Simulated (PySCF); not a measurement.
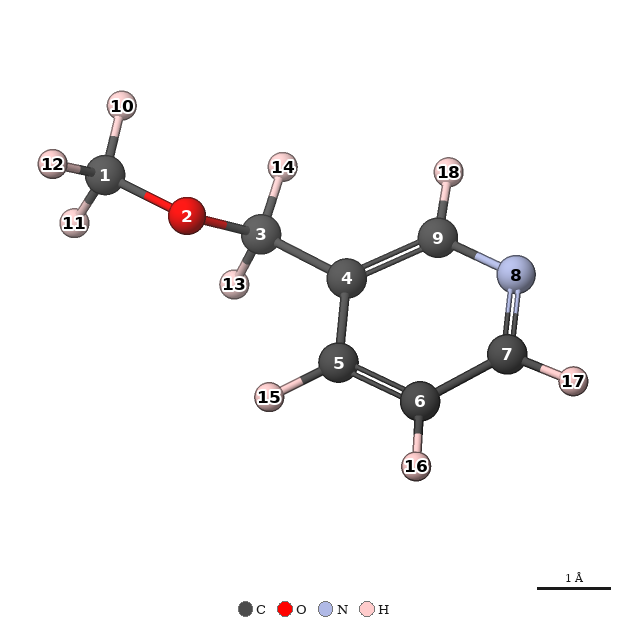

Atoms carry their numbers in the input. Geometry: an image of a reaction path computed with GFN2-xTB, not a minimum.

Estimate the angles C1–O2–C3, O2–C1–H10, O2–C3–C4, O2–C3–H13, C3–C4–C9, C4–C3–H13, C4–C5–C6, C4–C9–H18, C6–C5–H15, C7–C6–H16, N8–C7–H17, N8–C9–H18.

```json
{"angle": "C1–O2–C3", "degrees": "112.5"}
{"angle": "O2–C1–H10", "degrees": "111.5"}
{"angle": "O2–C3–C4", "degrees": "110.4"}
{"angle": "O2–C3–H13", "degrees": "109.4"}
{"angle": "C3–C4–C9", "degrees": "121.2"}
{"angle": "C4–C3–H13", "degrees": "109.1"}
{"angle": "C4–C5–C6", "degrees": "119.1"}
{"angle": "C4–C9–H18", "degrees": "120.6"}
{"angle": "C6–C5–H15", "degrees": "121.0"}
{"angle": "C7–C6–H16", "degrees": "120.7"}
{"angle": "N8–C7–H17", "degrees": "115.3"}
{"angle": "N8–C9–H18", "degrees": "115.5"}
```

Timing: the PBE0/pcSseg-1 NMR shielding run behind this (18 atoms in its input) needed 39 s of wall time on one thread of Intel Xeon Platinum 8488C, with a peak memory of 0.88 GiB. The host was shared with other jobs, which can slow a run.
